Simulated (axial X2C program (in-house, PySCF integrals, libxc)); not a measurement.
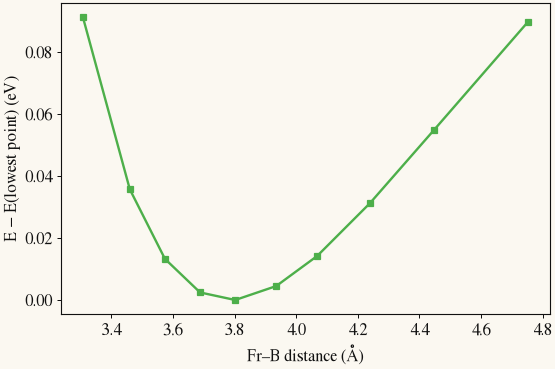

Figure 1. Energy at 10 bond lengths, for one set of occupations held fixed; the line joins the points. A polynomial of degree 6 through 9 points gives rₑ = 3.786 Å, ωₑ = 110.9 cm⁻¹, ωₑxₑ = 1.6 cm⁻¹ and Bₑ = 0.1121 cm⁻¹. The minimum lies 0.26 eV below Fr⁺ + B, each computed as one determinant at the same level.

## Run report: FrB⁺, relativistic diatomic calculation

System: FrB⁺, single determinant with Ω = 1/2.
Method: PBE0, two-component X2C with atomic mean-field Coulomb and Gaunt terms, Fr dyall-cv3z, B dyall-v3z (cores contracted) (axial X2C program (in-house, PySCF integrals, libxc)).

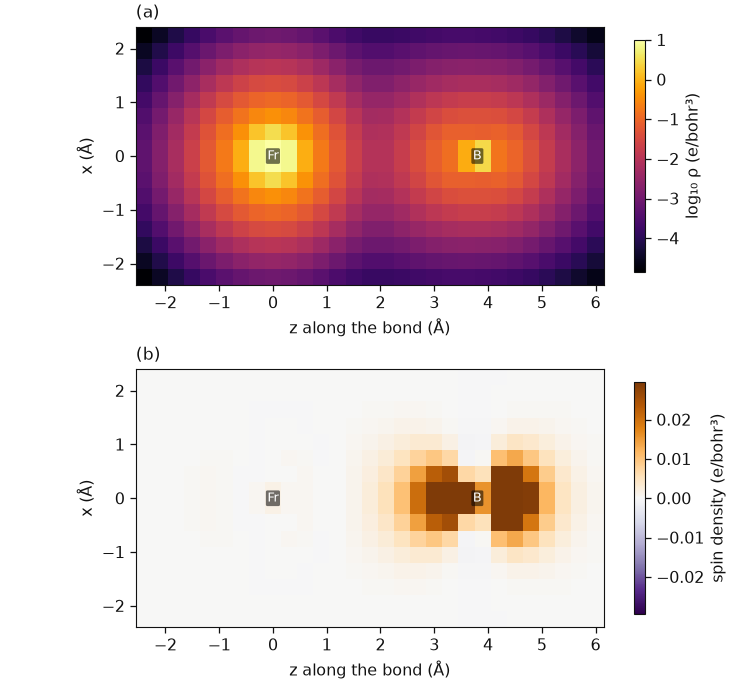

Figure 2. (a) electron density on a logarithmic scale; (b) spin density, in a plane that holds the axis, at 3.80 Å, on points 0.3 Å apart (one half computed, the other mirrored); the structure near the nuclei is finer than these points.

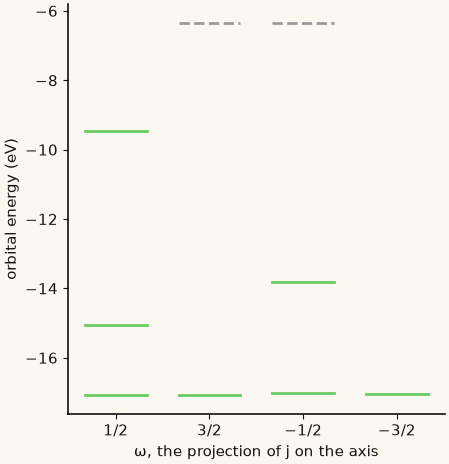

Figure 3. Orbital energies near the frontier at 3.80 Å, filled (solid) and empty (dashed). The highest filled spinor (1/2; 91 % B p, 3 % Fr d) lies at −9.46 eV, the lowest empty one (−1/2; 95 % B p, 4 % Fr d) at −6.34 eV.

These pictures come from the run below.

## The input
```
{"zs": [87, 5], "q": 1, "bas": ["dyall-cv3z", "dyall-v3z"], "levels": ["PBE0", "HF", "BLYP"], "cc": true, "r0": 3.08, "thr": -2.0, "nmax": 90, "npts": 10, "nst": 2, "ntry": 6}
```

The line is the task of a batch: nuclear charges, charge, bases, the levels to run, a first guess of the distance and further settings. This report covers PBE0 with spin-orbit coupling. The log is that of the reference distance 3.802 Å, started from orbitals converged before.

Launched within a batch (the task file carries these settings):
```bash
python <driver script> task.json out
```

## Log
```
two-component X2C + atomic mean field  PBE0
basis functions 223  fitting functions 1191  grid points 5087
iter        total energy     max residual
   1     -24305.095100465     3.29e-05
   2     -24305.095100514     2.57e-05
   3     -24305.095100532     2.27e-05
   4     -24305.095100591     2.49e-06
   5     -24305.095100592     3.25e-07
converged
one-electron -33180.97133254  Coulomb 9282.94533717  exact exchange -108.98427560  xc functional -333.65593207  nuclear repulsion 60.54499915  atomic mean-field constant -24.97389670
```

## The points of the curve

```tsv
R (Å)	E (hartree)	dipole (D; origin at the first atom, positive when the second is positive)	highest filled (eV)	lowest empty (eV)
3.308	−24305.091749	1.70	−9.85	−6.81
3.460	−24305.093788	1.69	−9.74	−6.65
3.574	−24305.094613	1.67	−9.65	−6.55
3.688	−24305.095011	1.65	−9.55	−6.44
3.802	−24305.095101	1.62	−9.46	−6.34
3.935	−24305.094935	1.58	−9.34	−6.23
4.068	−24305.094579	1.53	−9.22	−6.12
4.239	−24305.093954	1.47	−9.08	−5.98
4.448	−24305.093081	1.38	−8.90	−5.83
4.753	−24305.091802	1.23	−8.66	−5.61
```

## Results in brief

```tsv
quantity	value
outcome	converged
bond length rₑ	3.786 Å
ωₑ	110.9 cm⁻¹
energy at the minimum	−24305.09510 hartree
depth below the fragments	0.26 eV
hardware	1 CPU thread, shared host
wall time	20 s
```
